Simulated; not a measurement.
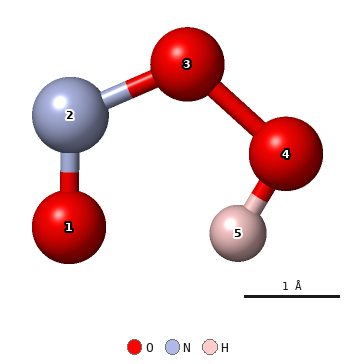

*The starting structure (ball-and-stick view, seen on its broad side; atoms are numbered from 1 in the order of the input).*

# Geometry relaxation of NHO₃

System: NHO₃ (peroxynitrous acid).
Method: HF/6-31G*, RHF.

The geometry comes from this level: PBE0-D4/def2-TZVP. Figures and captions count atoms from 1; the log counts them from 0 in places.

Output:
```
The last accepted step is kept in runs//last_step.txt (removed where the run ends without a failure and the disk answers)
Functional definition: HF
  name "HF"
  exchange = exact_x
  correlation = 0
604 factors; integrals over basis functions are off by at most 3.3e-4 eV
mean field evaluation 1: about -7599.6169 eV, gradient 3.8e1 eV
mean field evaluation 2: about -7599.6174 eV, gradient 3.8e1 eV
mean field evaluation 4: about -7602.4436 eV, gradient 5.2e0 eV
mean field evaluation 8: about -7602.5707 eV, gradient 1.7e-1 eV
mean field -7602.57070920 eV, -279.3893203555 hartree, gradient 1.6e-5 eV, S^2 0.000000; 0 other end points of the search recorded, 0 dependent functions left out
the calculation of the forces begins
reference -7602.57070920 eV, -279.3893203555 hartree; 16, 16 occupied and 46, 46 virtual orbitals, 604 factors
relax step   1: F+E_penalty+E_count = -7602.57070920 eV  Δ(F+E_penalty+E_count) = +0.000e0 eV  max|allowed force component| = 1.991e0 eV/Å  Δτ_max = 0.0000 Å  (36 SCF iters, accepted)
these checks for a lower state are left out or cut short: starts, cluster_reference, orbital_swaps, neighbouring_geometries, increment
604 factors; integrals over basis functions are off by at most 3.1e-4 eV
mean field evaluation 16: about -7602.6386 eV, gradient 4.8e-2 eV
mean field -7602.63858106 eV, -279.3918146005 hartree, gradient 7.2e-5 eV, S^2 0.000000; 0 other end points of the search recorded, 0 dependent functions left out
the calculation of the forces begins
reference -7602.63858106 eV, -279.3918146005 hartree; 16, 16 occupied and 46, 46 virtual orbitals, 604 factors
relax step   2: F+E_penalty+E_count = -7602.63858106 eV  Δ(F+E_penalty+E_count) = -6.787e-2 eV  max|allowed force component| = 3.805e-1 eV/Å  Δτ_max = 0.0301 Å  (28 SCF iters, accepted)
these checks for a lower state are left out or cut short: starts, cluster_reference, orbital_swaps, neighbouring_geometries, increment
604 factors; integrals over basis functions are off by at most 3.0e-4 eV
mean field -7602.64941336 eV, -279.3922126799 hartree, gradient 7.4e-5 eV, S^2 0.000000; 0 other end points of the search recorded, 0 dependent functions left out
the calculation of the forces begins
reference -7602.64941336 eV, -279.3922126799 hartree; 16, 16 occupied and 46, 46 virtual orbitals, 604 factors
relax step   3: F+E_penalty+E_count = -7602.64941336 eV  Δ(F+E_penalty+E_count) = -1.083e-2 eV  max|allowed force component| = 1.662e-1 eV/Å  Δτ_max = 0.0261 Å  (28 SCF iters, accepted)
these checks for a lower state are left out or cut short: starts, cluster_reference, orbital_swaps, neighbouring_geometries, increment
604 factors; integrals over basis functions are off by at most 3.0e-4 eV
mean field -7602.65019048 eV, -279.3922412388 hartree, gradient 7.2e-5 eV, S^2 0.000000; 0 other end points of the search recorded, 0 dependent functions left out
the calculation of the forces begins
reference -7602.65019048 eV, -279.3922412388 hartree; 16, 16 occupied and 46, 46 virtual orbitals, 604 factors
relax step   4: F+E_penalty+E_count = -7602.65019048 eV  Δ(F+E_penalty+E_count) = -7.771e-4 eV  max|allowed force component| = 4.807e-2 eV/Å  Δτ_max = 0.0079 Å  (29 SCF iters, accepted)
these checks for a lower state are left out or cut short: starts, cluster_reference, orbital_swaps, neighbouring_geometries, increment
604 factors; integrals over basis functions are off by at most 3.0e-4 eV
mean field evaluation 32: about -7602.6502 eV, gradient 1.4e-5 eV
mean field -7602.65022515 eV, -279.3922425128 hartree, gradient 7.2e-5 eV, S^2 0.000000; 0 other end points of the search recorded, 0 dependent functions left out
the calculation of the forces begins
reference -7602.65022515 eV, -279.3922425128 hartree; 16, 16 occupied and 46, 46 virtual orbitals, 604 factors
relax step   5: F+E_penalty+E_count = -7602.65022515 eV  Δ(F+E_penalty+E_count) = -3.467e-5 eV  max|allowed force component| = 1.021e-2 eV/Å  Δτ_max = 0.0006 Å  (32 SCF iters, accepted)
these checks for a lower state are left out or cut short: starts, cluster_reference, orbital_swaps, neighbouring_geometries, increment
604 factors; integrals over basis functions are off by at most 3.0e-4 eV
mean field -7602.65022929 eV, -279.3922426650 hartree, gradient 1.9e-5 eV, S^2 0.000000; 0 other end points of the search recorded, 0 dependent functions left out
the calculation of the forces begins
reference -7602.65022929 eV, -279.3922426650 hartree; 16, 16 occupied and 46, 46 virtual orbitals, 604 factors
relax step   6: F+E_penalty+E_count = -7602.65022929 eV  Δ(F+E_penalty+E_count) = -4.143e-6 eV  max|allowed force component| = 2.579e-3 eV/Å  Δτ_max = 0.0004 Å  (22 SCF iters, accepted)
these checks for a lower state are left out or cut short: starts, cluster_reference, orbital_swaps, neighbouring_geometries, increment
604 factors; integrals over basis functions are off by at most 3.0e-4 eV
mean field -7602.65022947 eV, -279.3922426715 hartree, gradient 2.3e-5 eV, S^2 0.000000; 0 other end points of the search recorded, 0 dependent functions left out
the calculation of the forces begins
reference -7602.65022947 eV, -279.3922426715 hartree; 16, 16 occupied and 46, 46 virtual orbitals, 604 factors
relax step   7: F+E_penalty+E_count = -7602.65022947 eV  Δ(F+E_penalty+E_count) = -1.761e-7 eV  max|allowed force component| = 1.304e-4 eV/Å  Δτ_max = 0.0001 Å  (20 SCF iters, accepted)
```

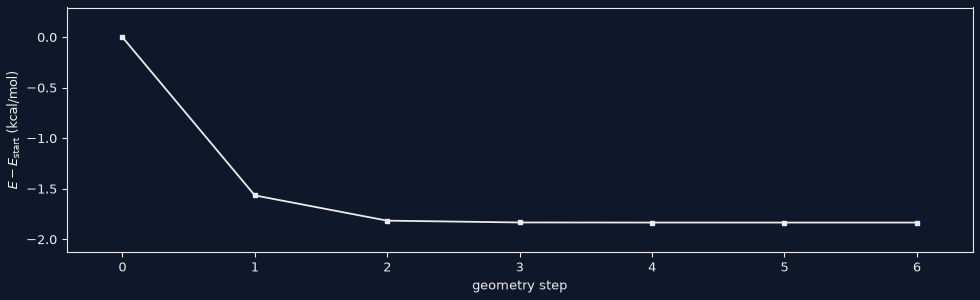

*Progress of the relaxation, step by step (the first geometry is step 0 here and step 1 in the log).*

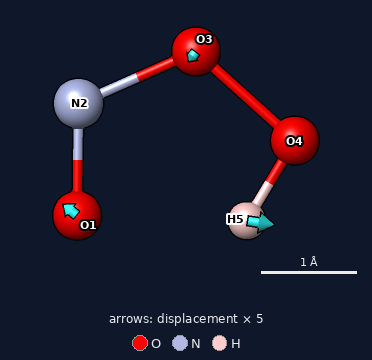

*The starting structure with the displacements as teal arrows, magnified 5 times (ball-and-stick view, seen on its broad side). The two geometries are laid on each other by the best rigid fit.*

The atom that moves furthest after the best rigid fit is H5 (0.063 Å). Largest moves by element: H 0.063 Å, O 0.041 Å, N 0.006 Å. Among the contacts that change: N2–O3 1.353 → 1.322 Å, O4–H5 0.984 → 0.957 Å, O1–N2 1.180 → 1.161 Å, O3–O4 1.401 → 1.386 Å. Among the angles that change: O3–O4–H5 101.0° → 104.5°. After 6 geometry steps the energy has fallen by 1.83 kcal/mol. The largest force component goes from 2 to 0.00013 eV/Å. (Atoms are counted from 1 in the order of the input.)

```
604 factors; integrals over basis functions are off by at most 3.0e-4 eV
mean field -7602.65022947 eV, -279.3922426715 hartree, gradient 2.3e-5 eV, S^2 0.000000; 1 other end points of the search recorded, 0 dependent functions left out
the calculation of the forces begins
reference -7602.65022947 eV, -279.3922426715 hartree; 16, 16 occupied and 46, 46 virtual orbitals, 604 factors
Total energy: -7602.65022947 eV, -279.3922426715 hartree
Atom 0 at     0.099446    -0.852437     0.985450 Å, force    -0.000101     0.000026     0.000025 eV/Å
Atom 1 at    -0.875245    -0.625588     0.396566 Å, force     0.000095    -0.000091    -0.000018 eV/Å
Atom 2 at    -0.762935     0.272771    -0.567219 Å, force    -0.000094     0.000020     0.000079 eV/Å
Atom 3 at     0.500132     0.817288    -0.739780 Å, force     0.000130     0.000032    -0.000054 eV/Å
Atom 4 at     1.038612     0.387966    -0.074997 Å, force    -0.000031     0.000013    -0.000032 eV/Å
Dipole moment:     0.178387    -0.067372     0.136714 e Å
```

Trajectory as extended XYZ (Å, eV, eV/Å), 7 frames, from step=1 to step=7:
```
5
Properties=species:S:1:pos:R:3:forces:R:3 step=1 energy=-7602.57071
O     0.1363   -0.8353    0.9791   -1.9905   0.3203  -1.0430
N    -0.8718   -0.6283    0.4008    1.9104   0.4469   0.1592
O    -0.7751    0.2885   -0.5890    0.3945  -0.6151   0.8223
O     0.5086    0.8269   -0.7476   -0.0175  -0.9733   1.0803
H     1.0019    0.3482   -0.0433   -0.2968   0.8211  -1.0188
5
Properties=species:S:1:pos:R:3:forces:R:3 step=2 energy=-7602.63858
O     0.1152   -0.8391    0.9760   -0.1925  -0.0955   0.0401
N    -0.8707   -0.6277    0.4005    0.2003   0.3417  -0.3121
O    -0.7682    0.2791   -0.5761    0.1512  -0.1848   0.2582
O     0.5055    0.8201   -0.7410   -0.1207  -0.3782   0.3805
H     1.0183    0.3676   -0.0594   -0.0382   0.3168  -0.3667
5
Properties=species:S:1:pos:R:3:forces:R:3 step=3 energy=-7602.64941
O     0.1018   -0.8501    0.9836    0.0935  -0.0456   0.0833
N    -0.8737   -0.6267    0.3984   -0.0943   0.1195  -0.1662
O    -0.7632    0.2746   -0.5694    0.0237  -0.0607   0.0762
O     0.5023    0.8177   -0.7395   -0.1222  -0.0013  -0.0407
H     1.0328    0.3845   -0.0731    0.0993  -0.0119   0.0474
5
Properties=species:S:1:pos:R:3:forces:R:3 step=4 energy=-7602.65019
O     0.0989   -0.8526    0.9855    0.0466  -0.0116   0.0288
N    -0.8753   -0.6262    0.3971   -0.0414   0.0306  -0.0481
O    -0.7629    0.2730   -0.5675   -0.0063  -0.0208   0.0208
O     0.5001    0.8174   -0.7399    0.0110   0.0006   0.0032
H     1.0393    0.3884   -0.0753   -0.0098   0.0013  -0.0048
5
Properties=species:S:1:pos:R:3:forces:R:3 step=5 energy=-7602.65023
O     0.0993   -0.8526    0.9856   -0.0060   0.0017  -0.0038
N    -0.8754   -0.6258    0.3967    0.0081   0.0065  -0.0047
O    -0.7629    0.2729   -0.5673   -0.0031  -0.0099   0.0102
O     0.5001    0.8173   -0.7397    0.0011   0.0071  -0.0077
H     1.0390    0.3883   -0.0752   -0.0001  -0.0054   0.0060
5
Properties=species:S:1:pos:R:3:forces:R:3 step=6 energy=-7602.65023
O     0.0994   -0.8525    0.9855   -0.0019   0.0003  -0.0011
N    -0.8753   -0.6256    0.3966    0.0026   0.0008   0.0001
O    -0.7629    0.2728   -0.5672   -0.0016  -0.0019   0.0014
O     0.5001    0.8173   -0.7398    0.0019   0.0012  -0.0007
H     1.0387    0.3880   -0.0750   -0.0009  -0.0005   0.0003
5
Properties=species:S:1:pos:R:3:forces:R:3 step=7 energy=-7602.65023
O     0.0994   -0.8524    0.9855   -0.0001   0.0000   0.0000
N    -0.8752   -0.6256    0.3966    0.0001  -0.0001   0.0000
O    -0.7629    0.2728   -0.5672   -0.0001   0.0000   0.0001
O     0.5001    0.8173   -0.7398    0.0001   0.0000  -0.0001
H     1.0386    0.3880   -0.0750    0.0000   0.0000   0.0000
```

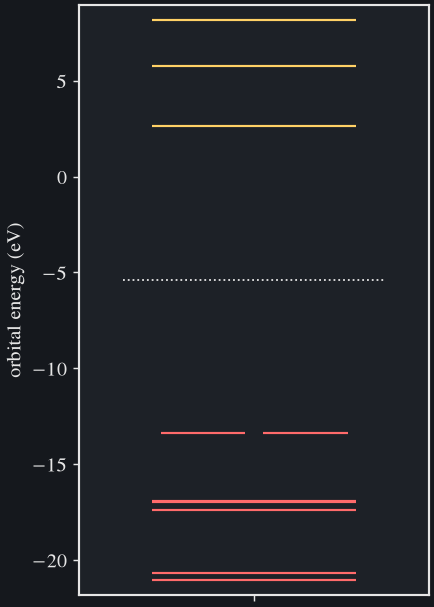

*Orbital energies near the frontier; the dotted line parts filled from empty levels, and levels within 0.02 eV of each other stand side by side.*

Highest filled −13.37 eV, lowest empty 2.61 eV, 15.98 eV apart.

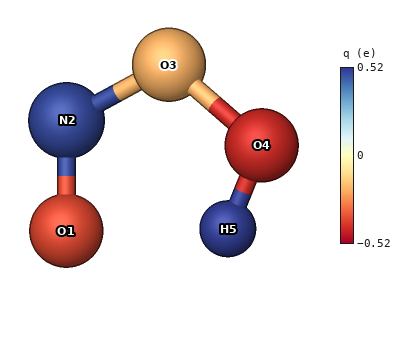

*Mulliken charges, as the colour of each atom (ball-and-stick view, seen at an oblique angle; atoms are numbered from 1 in the order of the input).*

By element: O −0.42 to −0.19, N +0.48 and H +0.50 e.

This output came from the following input.

Input file:
```yaml
crystal:
  periodic: [false, false, false]
  atoms:
    - symbol: O
      position_ang: [0.136350, -0.835310, 0.979060]
    - symbol: "N"
      position_ang: [-0.871770, -0.628300, 0.400790]
    - symbol: O
      position_ang: [-0.775090, 0.288530, -0.589000]
    - symbol: O
      position_ang: [0.508600, 0.826880, -0.747550]
    - symbol: H
      position_ang: [1.001920, 0.348200, -0.043280]
basis:
  gaussian:
    orbitals: "6-31G*"
total_charge: 0
hamiltonian:
  xc: hf
relax:
  f_tol: 0.002
output:
  orbitals: {seedname: orbitals}
```

Launch command:
```bash
dft run in.yaml --threads 1 --pin off --max-ram 3480MiB --events-out events.jsonl --progress --plain --runs-dir runs
```

Key numbers:

- outcome: converged
- total energy: −279.392243 hartree
- basis functions: 62
- largest force: 0.000 eV/Å
- SCF solution under orbital rotations: stable
- HOMO: −13.37 eV
- LUMO: 2.61 eV
- dipole moment: 1.13 D
- hardware: 1 thread of Arm Neoverse V1, 24 GiB of memory available, shared host
- wall time: 4.8 s
- peak memory: 0.1 GiB
